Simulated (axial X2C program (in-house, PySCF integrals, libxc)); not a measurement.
# Run report: TcGa, relativistic diatomic calculation

System: TcGa, single determinant with M_S = 2 and |Λ| = 1.
Method: HF, spin-free X2C-1e, Tc dyall-cv3z, Ga dyall-cv3z (cores contracted) (axial X2C program (in-house, PySCF integrals, libxc)).

Input:
```
{"zs": [43, 31], "q": 0, "bas": ["dyall-cv3z", "dyall-cv3z"], "levels": ["PBE0", "HF", "BHandHLYP"], "cc": true, "r0": 2.52, "thr": -1.0, "nmax": 90, "npts": 10, "nst": 2, "ntry": 6}
```

The line is the task of a batch: nuclear charges, charge, bases, the levels to run, a first guess of the distance and further settings. This report covers HF without spin-orbit coupling. The log is that of the reference distance 2.573 Å.

Hardware: 1 thread of Arm Neoverse V2, 24 GiB of memory available, shared host.

The run was one of a batch that the task file lists, launched with:
```bash
python <driver script> task.json out
```

Output:
```
spin-free X2C-1e  HF
basis functions 258  fitting functions 1296  grid points 5804
iter        total energy     max residual
   1      -6225.268720376     4.30e-01
   2      -6225.312992962     1.32e-02
   3      -6225.320349651     6.71e-02
   4      -6225.325932885     4.90e-02
   5      -6225.330014391     7.15e-03
   6      -6225.333179343     3.47e-02
   7      -6225.335715090     3.51e-02
   8      -6225.337811160     1.27e-02
   9      -6225.338752055     5.59e-03
  10      -6225.338982898     6.39e-03
  11      -6225.339020751     1.09e-03
  12      -6225.339030143     4.62e-04
  13      -6225.339031253     2.51e-04
  14      -6225.339031457     3.01e-05
  15      -6225.339031503     2.73e-05
  16      -6225.339031517     1.78e-05
  17      -6225.339031520     4.87e-06
  18      -6225.339031521     5.39e-06
  19      -6225.339031521     2.36e-06
converged
one-electron -9163.28512153  Coulomb 2865.92071878  exact exchange -202.12667780  xc functional 0.00000000  nuclear repulsion 274.15204903
correlated 10  virtual 344  natural virtual 90  E(MP2) -0.176575591  MP2 remainder -0.009021654
iter   CCSD correlation   residual
   1     -0.181174957   1.49e-01
   2     -0.190575461   8.68e-02
   3     -0.195795298   6.10e-02
   4     -0.200611387   4.03e-02
   5     -0.202403157   1.84e-02
   6     -0.202816538   7.84e-03
   7     -0.202947636   3.81e-03
   8     -0.202947965   1.91e-03
   9     -0.202960280   9.26e-04
  10     -0.202958090   4.13e-04
  11     -0.202960397   1.95e-04
  12     -0.202961207   9.17e-05
  13     -0.202963280   4.72e-05
  14     -0.202964658   2.59e-05
  15     -0.202965860   1.53e-05
  16     -0.202966668   8.97e-06
  17     -0.202966995   4.89e-06
  18     -0.202967146   2.85e-06
  19     -0.202967214   1.36e-06
  20     -0.202967228   6.16e-07
(T) -0.01093555834180045  T1 0.1305  D1 0.3256  max T2 0.084
```

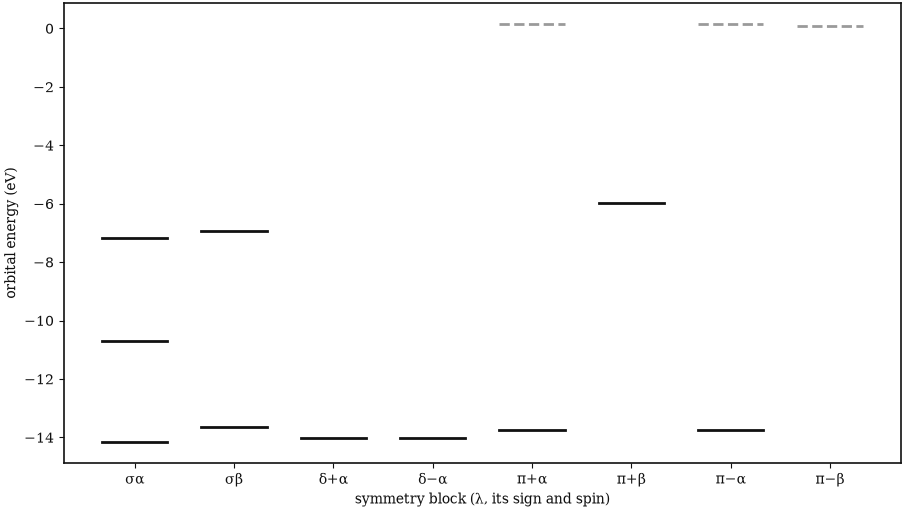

*Orbital energies near the frontier at 2.57 Å, filled (solid) and empty (dashed); a label such as π−α means λ = −1 and α spin.*

The highest filled orbital (π+β; 58 % Ga p, 25 % Tc d) lies at −5.99 eV, the lowest empty one (π−β; 55 % Ga p, 34 % Tc p) at 0.08 eV.

What the run reported:

- outcome: not converged in a step after the SCF shown
- largest ⟨S²⟩ along the curve: 7.52
- wall time: 6.7 s
- peak memory: 0.75 GiB

Diagnosis:

The SCF whose log is shown converged, but a later step did not. The run therefore gave no full result. Hartree–Fock lacks correlation, so it usually binds too weakly. ⟨S²⟩ reaches 7.52 where a pure state of this multiplicity has 6.00, so the determinant is spin-contaminated.
